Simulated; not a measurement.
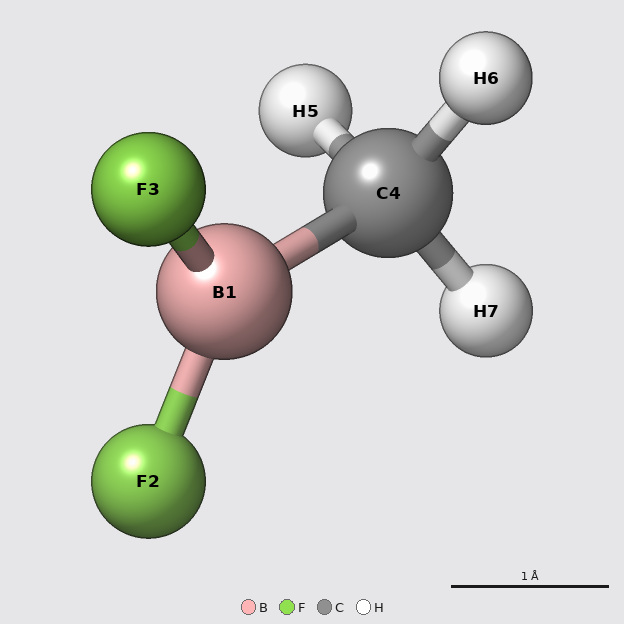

Atoms carry their numbers in the input. Computed geometry: PBE0-D4/def2-TZVP optimisation.

Give the bond lengths.

```json
{"bond": "B1–F2", "length (Å)": "1.323"}
{"bond": "B1–F3", "length (Å)": "1.323"}
{"bond": "B1–C4", "length (Å)": "1.555"}
{"bond": "C4–H5", "length (Å)": "1.096"}
{"bond": "C4–H6", "length (Å)": "1.091"}
{"bond": "C4–H7", "length (Å)": "1.091"}
```

The PBE0-D4/def2-TZVP relaxation behind this (7 atoms in its input) took 21 s on 4 threads of AMD EPYC 7R13. The host was shared with other jobs. The program was a development build.
